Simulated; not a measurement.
# Simulated STM of Al(211)

Wanted: filled- and empty-state images of Al(211).

Program: an electronic-structure code. Level of theory: plane-wave DFT, PBE, built-in PAW, in the first sound run; inputs show where later runs differ. Results are calculated unless marked as measured.

## Step 1: The starting structure

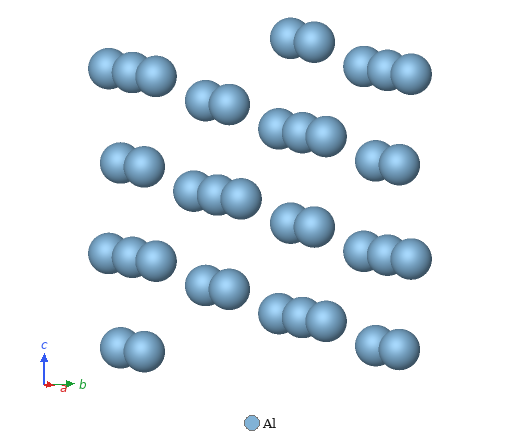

Start, viewed from the side, with the c axis up; aluminium light blue. 2×1×1 cells are drawn. Some periodic images of atoms are drawn too.

The cell holds 11 atoms: 11 Al. Its edges and angles: a = 2.864 Å, b = 7.015 Å, c = 25.267 Å, α = 90.0°, β = 90.0°, γ = 90.0°. Vacuum lies along c.

## Step 2: Relaxation

The structure is relaxed first, because levels and dipoles at a surface follow the positions of the outer atoms.

The input, input.yaml:

```yaml
crystal:
  lattice:
    - [2.86378246, 0.0, 0.0]
    - [0.0, 7.01480577, 0.0]
    - [0.0, 0.0, 25.2670278819]
  atoms:
    - { symbol: Al, position: [0.5, 0.0, 0.3364068002] }
    - { symbol: Al, position: [0.0, 0.66666667, 0.3691254402] }
    - { symbol: Al, position: [0.5, 0.33333333, 0.4018440801] }
    - { symbol: Al, position: [0.0, 0.0, 0.4345627201] }
    - { symbol: Al, position: [0.5, 0.66666667, 0.46728136] }
    - { symbol: Al, position: [0.0, 0.33333333, 0.5] }
    - { symbol: Al, position: [0.5, 0.0, 0.53271864] }
    - { symbol: Al, position: [0.0, 0.66666667, 0.5654372799] }
    - { symbol: Al, position: [0.5, 0.33333333, 0.5981559199] }
    - { symbol: Al, position: [0.0, 0.0, 0.6308745598] }
    - { symbol: Al, position: [0.5, 0.66666667, 0.6635931998] }
kpoints:
  mp_grid: { grid: [10, 4, 1] }
hamiltonian:
  xc: pbe
scf:
  occupations: { method: fermi_dirac, width: 0.1 }
  convergence: { dr2_threshold: 1.0e-08 }
efield:
  axis: 3
  dipole_correction: true
  ramp_position: 0.97
  ramp_width: 0.06
relax:
  f_tol: 0.015
  max_steps: 90
  constraints: [{ sites: [0, 1, 2] }]
output:
  write_potential: true
  write_density: true
  volumetric_format: npy
```

Run with:

```console
$ dft run input.yaml --threads 2 --pin off --max-ram 3072MiB --backend cpu --events-out ev --progress --plain --runs-dir out
```

Numbers of over 12 decimals in the logs are rounded to 6 here.

The program printed:

```text
Engine: dft, x86_64-unknown-linux-gnu
Pseudopotentials: kind: paw
Pseudopotential: Al, paw, valence charge 3, recommended cutoff 420 eV (normal), Al.paw
Functional definition: PBE
  parameter kappa = 0.804
  parameter beta = 0.066725
  exchange = pbe_x(kappa = kappa, mu = beta*pi^2/3)
  correlation = pbe_c(beta = beta)
Crystal: 11 atoms, lattice volume = 507.586 Å³
Basis set: ecut = 420 eV, 9947 PW (Γ), exchange–correlation on 40×96×360 points (8 copies of the dense FFT grid, shifted against one another)
Bands: 28, of which v1, the nominal top of the filled ones, is band 17 counted from 1 (16 counted from 0)
Symmetry: 2 space group operations
k-points: 18 of 40 (time reversal used)
Non-local potential: Al, projectors of the file, l = 0: 2, l = 1: 2, l = 2: 1
PAW form: soft (Blöchl's): semilocal exchange-correlation on the pseudo side does not see the compensation charge
PAW one-centre angular grid: Al, 110 points (default); XC on 64 Gauss nodes
Initial density: superposition of atomic densities (neutral atoms: chi_scale 0, normalization atom), corrected by the library's trained network
Initial wavefunctions: pseudopotential atomic-orbital guess
Functional: x = pbe(κ = 0.804, μ = 0.219515), c = pbe(β = 0.066725)
SCF iter   1: F=—  HF=-5910.195542 eV  |F-HF|=—  |Δ(HF+E_count)|=         —  Δρ=1.08e-3  dr2=1.00e-2  ethr=1.77e-3  p=-0.000 e·Å  D=-5.00e-10 V/Å  ΔV_dip=0.00 eV  dr2_dipole=6.67e-7  V_vac-E_F(+/−)=4.00/4.00 eV  ⟨swp⟩=12.8  Hψ=3697  notcnv=0  defer=4
efield: sawtooth ramp at fractional position 0.9700 (set: `efield.ramp_position`, or a place that a band, a saddle search or an elastic batch's reference lends), width 0.0600; the density the first Hamiltonian is built on has a dipole p = -0.000 e·Å; the dipole correction subtracts the counter field D = -5.00e-10 V/Å, which shifts the + side's vacuum level by +0.00 eV against the − side's; the planar-averaged density in the ramp window peaks in size at 3.8e-6 e/Å³
preconditioner: auto → LDOS  [metal: Δε(μ)=0.014 eV  Ē_g=6.274 eV  σ=0.100 eV  W_gap=0.03  n_scr=34 (ndim 8)  ℏωp=9.5 eV  f_vac=0.517  D(μ)=4.78/eV (n_scr^D=24)  β→1.0]
SCF iter   2: F=—  HF=-5910.197191 eV  |F-HF|=—  |Δ(HF+E_count)|=   1.65e-3  Δρ=3.04e-4  dr2=1.35e-3  ethr=3.03e-5  p=-0.000 e·Å  D=-6.78e-6 V/Å  ΔV_dip=0.00 eV  dr2_dipole=7.34e-7  V_vac-E_F(+/−)=4.11/4.11 eV  ⟨swp⟩=2.7  Hψ=1106  notcnv=0  defer=10
SCF iter   3: F=—  HF=-5910.197253 eV  |F-HF|=—  |Δ(HF+E_count)|=   6.21e-5  Δρ=1.01e-4  dr2=1.47e-4  ethr=4.08e-6  p=-0.000 e·Å  D=-7.02e-7 V/Å  ΔV_dip=0.00 eV  dr2_dipole=4.95e-9  V_vac-E_F(+/−)=4.11/4.11 eV  ⟨swp⟩=2.6  Hψ=832  notcnv=0  defer=10
SCF iter   4: F=—  HF=-5910.197260 eV  |F-HF|=—  |Δ(HF+E_count)|=   7.01e-6  Δρ=2.39e-5  dr2=5.55e-6  ethr=4.44e-7  p=0.000 e·Å  D=2.45e-7 V/Å  ΔV_dip=-0.00 eV  dr2_dipole=6.12e-10  V_vac-E_F(+/−)=4.11/4.11 eV  ⟨swp⟩=2.4  Hψ=818  notcnv=0  defer=10
SCF iter   5: F=—  HF=-5910.197736 eV  |F-HF|=—  |Δ(HF+E_count)|=   4.76e-4  Δρ=6.73e-6  dr2=6.75e-7  ethr=1.68e-8  p=0.000 e·Å  D=2.60e-7 V/Å  ΔV_dip=-0.00 eV  dr2_dipole=7.18e-11  V_vac-E_F(+/−)=4.11/4.11 eV  ⟨swp⟩=2.2  Hψ=872  notcnv=0  defer=11
SCF iter   6: F=—  HF=-5910.197737 eV  |F-HF|=—  |Δ(HF+E_count)|=   5.63e-7  Δρ=1.62e-6  dr2=4.26e-8  ethr=2.05e-9  p=0.000 e·Å  D=7.13e-8 V/Å  ΔV_dip=-0.00 eV  dr2_dipole=3.94e-12  V_vac-E_F(+/−)=4.11/4.11 eV  ⟨swp⟩=2.6  Hψ=867  notcnv=0  defer=11
SCF iter   7: F=-5910.197737 eV  HF=-5910.197737 eV  |F-HF|=8.58e-9  |Δ(HF+E_count)|=   4.16e-8  Δρ=4.41e-7  dr2=2.50e-9  ethr=3.03e-11  p=0.000 e·Å  D=9.80e-9 V/Å  ΔV_dip=-0.00 eV  dr2_dipole=7.23e-13  V_vac-E_F(+/−)=4.11/4.11 eV  ⟨swp⟩=10.0  Hψ=3311  notcnv=0
SCF 1 converged in 7 iterations: F = -5910.197737 eV  dr2 = 2.50e-9
  greatest PAW one-centre occupation: 0.486 electrons in one spin orbital (limit 2), on the Al atom at site 0 (counted from 0), in its partial waves of l = 0
relax step   1: F+E_penalty+E_count = -5910.19773709 eV  Δ(F+E_penalty+E_count) = +0.000e0 eV  max|allowed force component| = 3.207e-1 eV/Å  Δτ_max = 0.0000 Å  (7 SCF iters, accepted)
Initial density: handed on by an earlier stage of this run
Initial wavefunctions: those handed on with the density
iter 1 solved again at ethr=1.30e-4 eV; its pass at ethr=3.10e-3 eV (dr2=4.29e-2 eV) is discarded
SCF iter   1: F=—  HF=-5910.244144 eV  |F-HF|=—  |Δ(HF+E_count)|=         —  Δρ=1.88e-3  dr2=5.51e-2  ethr=1.30e-4  p=0.000 e·Å  D=9.38e-9 V/Å  ΔV_dip=-0.00 eV  dr2_dipole=6.41e-3  V_vac-E_F(+/−)=4.12/4.12 eV  ⟨swp⟩=2.6  Hψ=2509  notcnv=0  defer=14
efield: sawtooth ramp at fractional position 0.9700 (set: `efield.ramp_position`, or a place that a band, a saddle search or an elastic batch's reference lends), width 0.0600; the density the first Hamiltonian is built on has a dipole p = 0.000 e·Å; the dipole correction subtracts the counter field D = 9.38e-9 V/Å, which shifts the + side's vacuum level by -0.00 eV against the − side's; the planar-averaged density in the ramp window peaks in size at 8.5e-8 e/Å³
eigensolver tolerance schedule calibrated: the retry pair's looser diagonalisation under-reported the residual by θ = 0.22 (0.16/decade); ethr = c·dr2/N_el runs at the constant in force after the calibration composes with the one it found (an armed cap, an earlier calibration), c = 3.8e-2
preconditioner: auto → LDOS  [metal: Δε(μ)=0.090 eV  Ē_g=6.296 eV  σ=0.100 eV  W_gap=0.21  n_scr=34 (ndim 8)  ℏωp=9.5 eV  f_vac=0.519  D(μ)=4.46/eV (n_scr^D=24)  β→1.0]
SCF iter   2: F=—  HF=-5910.235985 eV  |F-HF|=—  |Δ(HF+E_count)|=   8.16e-3  Δρ=6.04e-4  dr2=4.54e-3  ethr=6.42e-5  p=-0.000 e·Å  D=-3.55e-5 V/Å  ΔV_dip=0.00 eV  dr2_dipole=4.33e-5  V_vac-E_F(+/−)=4.11/4.11 eV  ⟨swp⟩=2.3  Hψ=791  notcnv=0  defer=14
SCF iter   3: F=—  HF=-5910.235841 eV  |F-HF|=—  |Δ(HF+E_count)|=   1.44e-4  Δρ=1.41e-4  dr2=4.00e-4  ethr=5.29e-6  p=-0.001 e·Å  D=-4.35e-4 V/Å  ΔV_dip=0.01 eV  dr2_dipole=2.22e-6  V_vac-E_F(+/−)=4.12/4.11 eV  ⟨swp⟩=2.1  Hψ=845  notcnv=0  defer=14
SCF iter   4: F=—  HF=-5910.235802 eV  |F-HF|=—  |Δ(HF+E_count)|=   3.96e-5  Δρ=3.38e-5  dr2=1.31e-5  ethr=4.66e-7  p=-0.001 e·Å  D=-3.34e-4 V/Å  ΔV_dip=0.01 eV  dr2_dipole=5.14e-7  V_vac-E_F(+/−)=4.12/4.11 eV  ⟨swp⟩=2.7  Hψ=916  notcnv=0  defer=14
SCF iter   5: F=—  HF=-5910.236093 eV  |F-HF|=—  |Δ(HF+E_count)|=   2.91e-4  Δρ=1.01e-5  dr2=1.48e-6  ethr=1.53e-8  p=-0.001 e·Å  D=-3.18e-4 V/Å  ΔV_dip=0.01 eV  dr2_dipole=8.51e-8  V_vac-E_F(+/−)=4.12/4.11 eV  ⟨swp⟩=2.8  Hψ=992  notcnv=0  defer=14
[...]
preconditioner: auto → LDOS  [metal: Δε(μ)=0.103 eV  Ē_g=6.298 eV  σ=0.100 eV  W_gap=0.24  n_scr=34 (ndim 8)  ℏωp=9.5 eV  f_vac=0.519  D(μ)=4.45/eV (n_scr^D=24)  β→1.0]
SCF iter   2: F=—  HF=-5910.239011 eV  |F-HF|=—  |Δ(HF+E_count)|=   1.50e-3  Δρ=2.11e-4  dr2=1.32e-3  ethr=2.83e-5  p=0.000 e·Å  D=1.51e-6 V/Å  ΔV_dip=-0.00 eV  dr2_dipole=2.68e-4  V_vac-E_F(+/−)=4.11/4.11 eV  ⟨swp⟩=2.6  Hψ=955  notcnv=0  defer=15
SCF iter   3: F=—  HF=-5910.239014 eV  |F-HF|=—  |Δ(HF+E_count)|=   2.78e-6  Δρ=4.76e-5  dr2=3.90e-5  ethr=4.01e-6  p=-0.000 e·Å  D=-4.41e-6 V/Å  ΔV_dip=0.00 eV  dr2_dipole=1.27e-6  V_vac-E_F(+/−)=4.10/4.10 eV  ⟨swp⟩=2.3  Hψ=713  notcnv=0  defer=15
SCF iter   4: F=—  HF=-5910.239320 eV  |F-HF|=—  |Δ(HF+E_count)|=   3.06e-4  Δρ=1.59e-5  dr2=2.91e-6  ethr=1.18e-7  p=-0.000 e·Å  D=-1.26e-6 V/Å  ΔV_dip=0.00 eV  dr2_dipole=1.10e-7  V_vac-E_F(+/−)=4.10/4.10 eV  ⟨swp⟩=2.4  Hψ=872  notcnv=0  defer=15
SCF iter   5: F=—  HF=-5910.239327 eV  |F-HF|=—  |Δ(HF+E_count)|=   7.20e-6  Δρ=4.09e-6  dr2=2.27e-7  ethr=8.83e-9  p=0.000 e·Å  D=1.86e-6 V/Å  ΔV_dip=-0.00 eV  dr2_dipole=2.14e-8  V_vac-E_F(+/−)=4.10/4.10 eV  ⟨swp⟩=2.8  Hψ=925  notcnv=0  defer=15
SCF iter   6: F=—  HF=-5910.239327 eV  |F-HF|=—  |Δ(HF+E_count)|=   2.60e-7  Δρ=9.58e-7  dr2=1.17e-8  ethr=6.88e-10  p=0.000 e·Å  D=9.38e-6 V/Å  ΔV_dip=-0.00 eV  dr2_dipole=6.97e-10  V_vac-E_F(+/−)=4.10/4.10 eV  ⟨swp⟩=2.9  Hψ=835  notcnv=0  defer=15
SCF iter   7: F=-5910.239327 eV  HF=-5910.239327 eV  |F-HF|=2.39e-9  |Δ(HF+E_count)|=   2.16e-8  Δρ=2.38e-7  dr2=8.38e-10  ethr=3.03e-11  p=0.000 e·Å  D=1.09e-5 V/Å  ΔV_dip=-0.00 eV  dr2_dipole=1.04e-10  V_vac-E_F(+/−)=4.10/4.10 eV  ⟨swp⟩=9.2  Hψ=3076  notcnv=0
SCF 3 converged in 7 iterations: F = -5910.239327 eV  dr2 = 8.38e-10
  greatest PAW one-centre occupation: 0.487 electrons in one spin orbital (limit 2), on the Al atom at site 0 (counted from 0), in its partial waves of l = 0
relax step   3: F+E_penalty+E_count = -5910.23932704 eV  Δ(F+E_penalty+E_count) = -3.233e-3 eV  max|allowed force component| = 2.592e-2 eV/Å  Δτ_max = 0.0549 Å  (7 SCF iters, accepted)
SCF iter   1: F=—  HF=-5910.239249 eV  |F-HF|=—  |Δ(HF+E_count)|=         —  Δρ=1.37e-4  dr2=2.60e-4  ethr=5.96e-6  p=0.000 e·Å  D=1.09e-5 V/Å  ΔV_dip=-0.00 eV  dr2_dipole=5.79e-6  V_vac-E_F(+/−)=4.10/4.10 eV  ⟨swp⟩=2.2  Hψ=1305  notcnv=0  defer=15
efield: sawtooth ramp at fractional position 0.9700 (set: `efield.ramp_position`, or a place that a band, a saddle search or an elastic batch's reference lends), width 0.0600; the density the first Hamiltonian is built on has a dipole p = 0.000 e·Å; the dipole correction subtracts the counter field D = 1.09e-5 V/Å, which shifts the + side's vacuum level by -0.00 eV against the − side's; the planar-averaged density in the ramp window peaks in size at 9.1e-8 e/Å³
preconditioner: auto → LDOS  [metal: Δε(μ)=0.102 eV  Ē_g=6.298 eV  σ=0.100 eV  W_gap=0.24  n_scr=34 (ndim 8)  ℏωp=9.5 eV  f_vac=0.519  D(μ)=4.45/eV (n_scr^D=24)  β→1.0]
SCF iter   2: F=—  HF=-5910.239190 eV  |F-HF|=—  |Δ(HF+E_count)|=   5.91e-5  Δρ=4.86e-5  dr2=3.74e-5  ethr=7.87e-7  p=0.000 e·Å  D=2.58e-5 V/Å  ΔV_dip=-0.00 eV  dr2_dipole=2.32e-6  V_vac-E_F(+/−)=4.10/4.10 eV  ⟨swp⟩=2.5  Hψ=917  notcnv=0  defer=15
SCF iter   3: F=—  HF=-5910.239498 eV  |F-HF|=—  |Δ(HF+E_count)|=   3.08e-4  Δρ=9.84e-6  dr2=2.08e-6  ethr=1.13e-7  p=-0.000 e·Å  D=-2.84e-5 V/Å  ΔV_dip=0.00 eV  dr2_dipole=8.97e-8  V_vac-E_F(+/−)=4.10/4.10 eV  ⟨swp⟩=2.7  Hψ=776  notcnv=0  defer=15
SCF iter   4: F=—  HF=-5910.239505 eV  |F-HF|=—  |Δ(HF+E_count)|=   6.86e-6  Δρ=2.06e-6  dr2=4.06e-8  ethr=6.30e-9  p=-0.000 e·Å  D=-3.71e-5 V/Å  ΔV_dip=0.00 eV  dr2_dipole=3.72e-9  V_vac-E_F(+/−)=4.10/4.10 eV  ⟨swp⟩=2.6  Hψ=857  notcnv=0  defer=15
SCF iter   5: F=-5910.239505 eV  HF=-5910.239505 eV  |F-HF|=1.04e-8  |Δ(HF+E_count)|=   6.67e-8  Δρ=5.55e-7  dr2=2.88e-9  ethr=3.03e-11  p=-0.000 e·Å  D=-4.16e-5 V/Å  ΔV_dip=0.00 eV  dr2_dipole=3.67e-10  V_vac-E_F(+/−)=4.10/4.10 eV  ⟨swp⟩=10.1  Hψ=3285  notcnv=0
SCF 4 converged in 5 iterations: F = -5910.239505 eV  dr2 = 2.88e-9
relax step   4: F+E_penalty+E_count = -5910.23950531 eV  Δ(F+E_penalty+E_count) = -1.783e-4 eV  max|allowed force component| = 5.889e-3 eV/Å  Δτ_max = 0.0083 Å  (5 SCF iters, accepted)
NSCF: frozen V_eff on 18 k-points
the band table was solved once a step of the walk had ended and its energy, with any forces and stress, was formed, with the checks that follow a solve (3759 applications of the Hamiltonian). They found nothing against the state; the energy, forces and stress were not computed again (output.eigenvalues in the input reference)
SCF converged after 5 iterations
Free energy (F): -5910.239505 eV
Harris-Foulkes:  -5910.239505 eV  (|F-HF|=1.04e-8)
Internal energy: -5910.090436 eV  (E = F + TS)
E sigma→0 (E₀):  -5910.164970 eV
Entropy (-TS):   -0.149070 eV (-13.552 meV/atom)
Fermi energy:    0.267388 eV
Dipole field:    D = -0.000058 V/Å  (p = -0.000162 e·Å, saw-weighted, corrected)
Work function:   Φ+ = 4.1027 eV   Φ− = 4.1012 eV
Levels:          The Fermi level and band energies are counted from a zero that moves with the ramp; work functions are not
--- Per-component energies (eV) ---
  E_band       = -127.668325
  E_kinetic    = 237.970140
  E_local      = -8223.078804  (includes V_loc(G=0)·N_el)
  E_nonlocal   = 115.401652
  E_hartree    = 4045.408092
  E_xc         = -429.855267
  E_vxc        = -308.764629  (∫ρ·V_xc dr)
  E_paw        = -5140.329082  (= ΣΔE_a)
  E_vpaw       = -40.012779  (= ΣTr[D̂ρ^β])
  E_aug_tail   = -0.000023  (compensation charges beyond the density's cutoff)
  E_efield     = 0.000000  (sawtooth field / dipole correction)
  E_vefield    = -0.000008  (∫n·V_field dr)
  E_ewald      = 3484.392856
  E_smearing   = -0.149070  (= −TS)
  E_closure    = -0.000000  (closes the sum)
  Σ components = -5910.239505   (vs F -5910.239505, Δ=0.00e0)
--- Forces (eV/Å), atoms counted from 1 ---
  atom   1  Al     0.00000000     0.00988748     0.16141302
  atom   2  Al     0.00000000    -0.03557842     0.10683983
  atom   3  Al     0.00000000     0.02890995    -0.26390319
  atom   4  Al     0.00000000     0.00032159     0.00103682
  atom   5  Al     0.00000000    -0.00053164    -0.00117020
  atom   6  Al     0.00000000     0.00100859    -0.00588881
  atom   7  Al     0.00000000    -0.00221997    -0.00316824
  atom   8  Al     0.00000000    -0.00059756     0.00056847
  atom   9  Al     0.00000000    -0.00056857    -0.00082045
  atom  10  Al     0.00000000     0.00199295     0.00318099
  atom  11  Al     0.00000000    -0.00261669     0.00192753
  max |Σ_I F_I| component: 1.58e-5 eV/Å
--- Band table (eV; the first three rows and the last of 18) ---
  k-point 0: bands = [... 13 lower, -1.2414, 0.5459, 0.6291, 1.1065, 1.2415, 1.3001, 2.1958, 2.3309, ... 7 higher]
  k-point 1: bands = [... 13 lower, -1.3332, -0.9442, -0.2486, 0.1534, 0.9618, 1.6322, 1.8952, 2.6521, ... 7 higher]
  k-point 2: bands = [... 13 lower, -1.7677, -1.2347, -0.5726, -0.0319, 0.3620, 1.2049, 2.2631, 2.4884, ... 7 higher]
  k-point 17: bands = [... 13 lower, -0.8467, -0.1322, 0.1419, 0.3454, 0.3959, 0.7770, 0.8416, 1.3934, ... 7 higher]
--- Relaxed structure (4 steps of the walk, 4 accepted, 0 SCFs on fresh bases) ---
  F+E_penalty+E_count = -5910.23950531 eV   max|allowed force component| = 5.889e-3 eV/Å
  atoms:
    - { symbol: Al, position: [0.5, 0.0, 0.3364068002] }
    - { symbol: Al, position: [0.0, 0.666667, 0.3691254402] }
    - { symbol: Al, position: [0.5, 0.333333, 0.4018440801] }
    - { symbol: Al, position: [0.0, -0.00429956, 0.434012] }
    - { symbol: Al, position: [0.5, 0.659222, 0.467191] }
    - { symbol: Al, position: [0.0, 0.322193, 0.501669] }
    - { symbol: Al, position: [0.5, -0.012027, 0.531483] }
    - { symbol: Al, position: [0.0, 0.649166, 0.564136] }
    - { symbol: Al, position: [0.5, 0.312563, 0.603755] }
    - { symbol: Al, position: [0.0, -0.021506, 0.628214] }
    - { symbol: Al, position: [0.5, 0.651216, 0.660337] }
```

Elapsed: 15 s, on 2 threads of AMD EPYC 9R45, shared host; peak memory 0.73 GiB.

The steps of the relaxation:

```
step  energy less that of the first step (eV)  largest force component (eV/Å)
   1                                   0.0000                          0.3207
   2                                  -0.0384                          0.0636
   3                                  -0.0416                          0.0259
   4                                  -0.0418                          0.0059
```

Forces are held to the 2 operations that the run works with; a distortion that breaks them can't arise in this run.

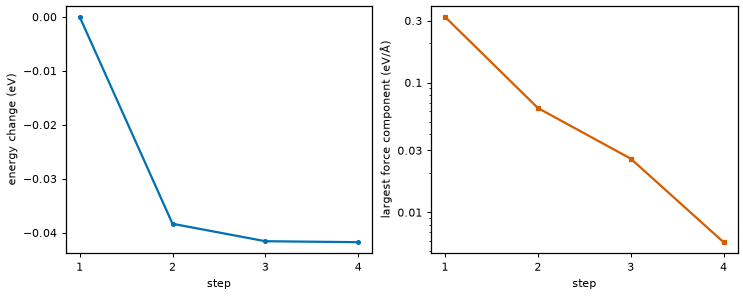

Energy and largest force along the relaxation.

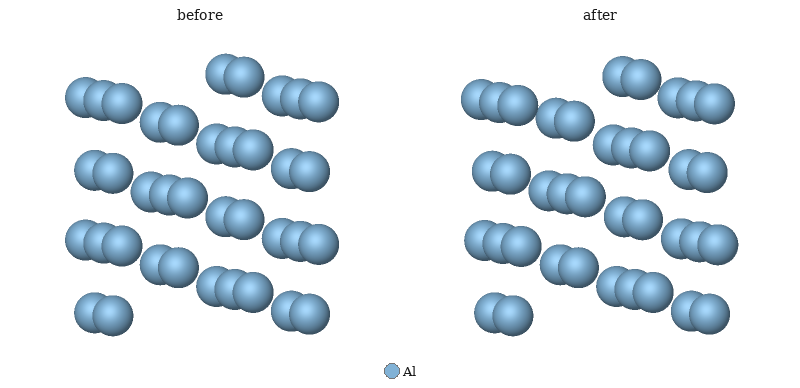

Before and after, at one scale.

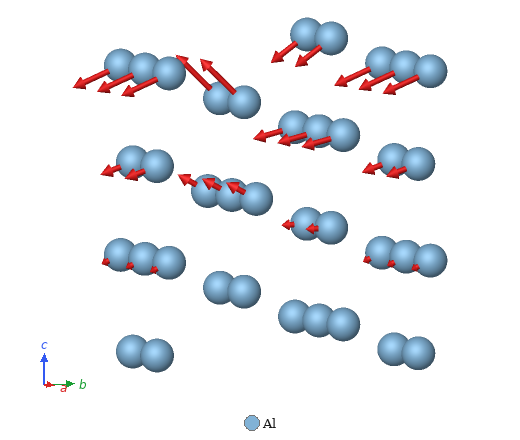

Displacements in the relaxation, exaggerated; the longest in the cell stands for 0.20 Å. 2×1×1 cells are drawn. Some periodic images of atoms are drawn too.

The atoms that moved most (Å):

| atom | dx | dy | dz | length |
| --- | --- | --- | --- | --- |
| Al9 | 0.000 | -0.146 | 0.141 | 0.203 |
| Al10 | 0.000 | -0.151 | -0.067 | 0.165 |
| Al11 | 0.000 | -0.108 | -0.082 | 0.136 |
| Al8 | 0.000 | -0.123 | -0.033 | 0.127 |
| Al7 | 0.000 | -0.084 | -0.031 | 0.090 |
| Al6 | 0.000 | -0.078 | 0.042 | 0.089 |
| Al5 | 0.000 | -0.052 | -0.002 | 0.052 |
| Al4 | 0.000 | -0.030 | -0.014 | 0.033 |

Numbers from this step:

```yaml
energy_at_zero_smearing: -5910.1650 eV
work_function_upper_face: 4.103 eV
dipole_along_the_normal: -1.62e-4 e·Å
```

The relaxation took 4 steps and lowered the energy by 0.042 eV; the largest force on the free atoms ends at 0.0059 eV/Å.

The work function of the upper face is 4.10 eV.

(Part 1 of 3 ends here.)

[Logs are printed without paths, hosts, clocks, repeated set-up lines and the standing remarks that a program may print on its own settings, such as how far it seeks lower states.]

[Hosts, paths, dates, database ids (printed as entryN), source tags and the programs' standing remarks are cut or masked in the printed files.]
